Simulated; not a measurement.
# Phonon sideband, S = 4.1

A model of a colour centre with displaced harmonic modes; the modes are chosen for illustration and stand for no material. The left panel shows six vibrations and how strongly an electronic transition excites each, the right one the spectrum that follows, at 0 K, 77 K and 400 K. The transition without any vibration lies at 1.513 eV (dashed).

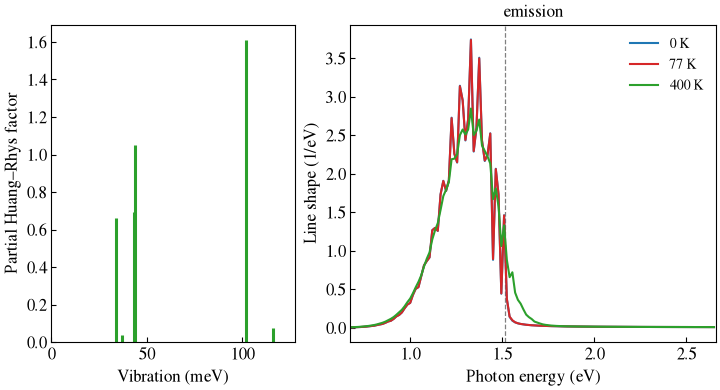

The Huang–Rhys factors add up to 4.13, the mean number of quanta that the transition leaves behind at low temperature. The mode at 102.0 meV carries the largest part of the relaxation energy, which is 0.27 eV in all. At absolute zero the zero-phonon line has a share exp(−4.13) = 0.016 of the line shape, before the factor of the photon energy that emission and absorption add, so the spectrum is all sideband.

Values given without a source come from calculations.

The run (sum-sidebands (post-processing)) took 1.7 s on 1 thread of Arm Neoverse N1, shared host.
